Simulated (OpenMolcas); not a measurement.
# CCSD(T)/6-31G run of C4H2O3 (SMILES O=C1C=CC(=O)O1)

What is the energy change on altering one bond length of C4H2O3 at CCSD(T)/6-31G? 

The results are computed with OpenMolcas 26.06.

2 further runs of the same task are left out: 2 that didn't finish.

### 1 The system as given

C4H2O3 has 9 atoms, charge 0, and is taken as a singlet. SMILES: `O=C1C=CC(=O)O1`. The coordinates come from a GFN2-xTB relaxation.

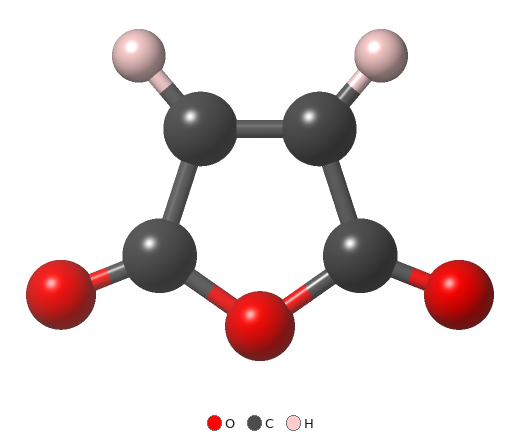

Viewed from a chosen angle; oxygen red, carbon dark grey, hydrogen pink.

### 2 A single-point energy at CCSD(T)/6-31G

job.input reads:

```
&GATEWAY
  BasLib=$CurrDir
  Coord
  9
  bohr
  O      2.93812728    -1.74907381    -3.17899177
  C      1.53475997    -0.77053583    -1.72297669
  C      0.22975290    -1.86727618     0.52160220
  C     -1.15241168    -0.05340366     1.57493555
  C     -0.80281235     2.29603614     0.05773113
  O     -1.69546228     4.33578762     0.35468270
  O      0.82495994     1.71861142    -1.87680040
  H      0.47277168    -3.80762807     1.05900252
  H     -2.34964767    -0.10249874     3.21083366
  Basis=6-31G
  Group=NoSym

&SEWARD

&SCF
  PrOrbitals=0

&RASSCF
  FileOrb=$Project.ScfOrb
  Spin=1
  Nactel=0 0 0
  Inactive=25
  Ras2=0
  OutOrbitals=Canonical
  OrbListing=Nothing

&MOTRA
  JobIph
  Frozen=7

&CCSDT
  CCT
  Triples=2
  Iterations=50
  Extrapolation=5 4
```

The basis set 6-31G is read from a file made from the Basis Set Exchange's data (not shown).

Command:

```console
$ export MOLCAS_MEM=1860
$ pymolcas job.input > job.log
```

Output:

```text
--- Start Module: gateway ---
[...]
--- Stop Module: gateway /rc=_RC_ALL_IS_WELL_ ---
[...]
      Basis functions           67
[...]
       Convergence after  12 Iterations
[...]
::    Total SCF energy                               -377.0285473378
[...]
      Total spin, S                                     0.0000000000
[...]
      Number of active orbitals                  0
[...]
      Spin quantum number                      0.0
[...]
      Active orbitals                            0
[...]
      Number of CSFs                             1
[...]
      Number of root(s) required                 1
[...]
      Convergence after  4 iterations
[...]
      Natural orbitals and occupation numbers for root  1
      ************************************************************************************************************************
      *                                                    Final results                                                     *
      ************************************************************************************************************************
[...]
::    RASSCF root number  1 Total energy:   -377.02854734
[...]
      Total electronic charge=   50.000000
      Total            charge=   -0.000000
[...]
      Dipole Moment (debye):
      Origin of the operator (angstrom)=    0.1560    0.3250   -0.3548
                   X= -1.6530E+00               Y= -3.4389E+00               Z=  3.7576E+00           Total=  5.3552E+00
      Quadrupole Moment (debye*angstrom):
[...]
--- Start Module: motra ---
[...]
      *** WARNING: Default frozen orbitals is overwritten by user input.
      *** Default values:   7
[...]
--- Stop Module: motra /rc=_RC_ALL_IS_WELL_ ---
--- Start Module: ccsdt ---
[...]
      Convergence after                    16  Iterations
      Total energy (diff) :    -377.75165658      -0.00000000
[...]
 METHOD                       : CCSD+T(CCSD)+<T3(1)WT1> = CCSD(T)
[...]
       CCSD     =      -377.7516565812470
[...]
--- Stop Module: ccsdt /rc=_RC_ALL_IS_WELL_ ---
[...]
```

Run time: 33 s. Hardware: 1 thread of Arm Neoverse V2, shared host; peak memory 0.41 GiB.

### 3 The distorted shape

job.inp reads:

```
>>> EXPORT MOLCAS_PRINT=2

&gateway
  baslib = $CurrDir
  coord
  9
  bohr
  O      2.81661033    -0.77883361    -3.44770894
  C      1.41324302     0.19970437    -1.99169386
  C      0.10823595    -0.89703598     0.25288504
  C     -1.27392863     0.91683653     1.30621838
  C     -0.92432930     3.26627633    -0.21098603
  O     -1.81697923     5.30602781     0.08596553
  O      0.70344299     2.68885162    -2.14551756
  H      0.47277168    -3.80762807     1.05900252
  H     -2.47116462     0.86774145     2.94211649
  basis = 6-31G
  group = NoSym

&seward

&scf
  prorbitals = 0

&rasscf
  fileorb = $Project.ScfOrb
  spin = 1
  nactel = 0 0 0
  inactive = 25
  ras2 = 0
  outorbitals = Canonical
  orblisting = Nothing

&motra
  jobiph
  frozen = 7

&ccsdt
  cct
  triples = 2
  iterations = 50
  extrapolation = 5 4
```

The basis set 6-31G is read from a file made from the Basis Set Exchange's data (not shown).

Command:

```console
$ export MOLCAS_MEM=1860
$ pymolcas job.inp > job.log
```

Output:

```text
--- Start Module: gateway ---
[...]
--- Stop Module: gateway /rc=_RC_ALL_IS_WELL_ ---
[...]
      Basis functions           67
[...]
       Convergence after  12 Iterations
[...]
::    Total SCF energy                               -376.9341411124
[...]
      Total spin, S                                     0.0000000000
[...]
      Number of active orbitals                  0
[...]
      Spin quantum number                      0.0
[...]
      Active orbitals                            0
[...]
      Number of CSFs                             1
[...]
      Number of root(s) required                 1
[...]
      Convergence after  4 iterations
[...]
      Natural orbitals and occupation numbers for root  1
      ************************************************************************************************************************
      *                                                    Final results                                                     *
      ************************************************************************************************************************
[...]
::    RASSCF root number  1 Total energy:   -376.93414111
[...]
      Total electronic charge=   50.000000
      Total            charge=   -0.000000
[...]
      Dipole Moment (debye):
      Origin of the operator (angstrom)=    0.0924    0.8331   -0.4956
                   X= -1.5956E+00               Y= -3.5351E+00               Z=  3.7232E+00           Total=  5.3763E+00
      Quadrupole Moment (debye*angstrom):
[...]
--- Start Module: motra ---
[...]
      *** WARNING: Default frozen orbitals is overwritten by user input.
      *** Default values:   7
[...]
--- Stop Module: motra /rc=_RC_ALL_IS_WELL_ ---
--- Start Module: ccsdt ---
[...]
      Convergence after                    17  Iterations
      Total energy (diff) :    -377.67741483       0.00000008
[...]
 METHOD                       : CCSD+T(CCSD)+<T3(1)WT1> = CCSD(T)
[...]
       CCSD     =      -377.6774148312050
[...]
--- Stop Module: ccsdt /rc=_RC_ALL_IS_WELL_ ---
[...]
```

Run time: 35 s. Hardware: 1 thread of Arm Neoverse V2, shared host; peak memory 0.41 GiB.

### 4 What came out

Level: CCSD(T)/6-31G, 7 core orbitals frozen.

| quantity | value |
| --- | --- |
| first shape: total energy | -377.77816 Eh |
| first shape: dipole moment (mean-field density) | 5.36 D |
| first shape: HOMO energy (Hartree–Fock orbitals) | -12.25 eV |
| first shape: LUMO energy (Hartree–Fock orbitals) | 0.34 eV |
| first shape: HOMO–LUMO gap (Hartree–Fock orbitals) | 12.59 eV |
| first shape: correlation energy (7 core orbitals frozen) | -749.6 mEh |
| first shape: (T) correction | -26.51 mEh |
| distorted shape: total energy | -377.70579 Eh |
| distorted shape: dipole moment (mean-field density) | 5.38 D |
| distorted shape: HOMO energy (Hartree–Fock orbitals) | -12.24 eV |
| distorted shape: LUMO energy (Hartree–Fock orbitals) | 0.36 eV |
| distorted shape: HOMO–LUMO gap (Hartree–Fock orbitals) | 12.61 eV |
| distorted shape: correlation energy (7 core orbitals frozen) | -771.6 mEh |
| distorted shape: (T) correction | -28.37 mEh |
| energy change with the C3–H8 bond stretched from 1.073 to 1.610 Å | 1.969 eV |

What this shows: With the C3–H8 bond stretched from 1.073 to 1.610 Å the energy rises by 1.97 eV (190 kJ/mol). The first shape isn't relaxed at this level, so the change isn't measured from a minimum. Mulliken charges (first shape) of the mean-field density run from -0.68 on O7 to +0.73 on C2; they depend strongly on the basis. The triples (first shape) make up 3.5 % of the correlation energy. The triples (distorted shape) make up 3.7 % of the correlation energy.
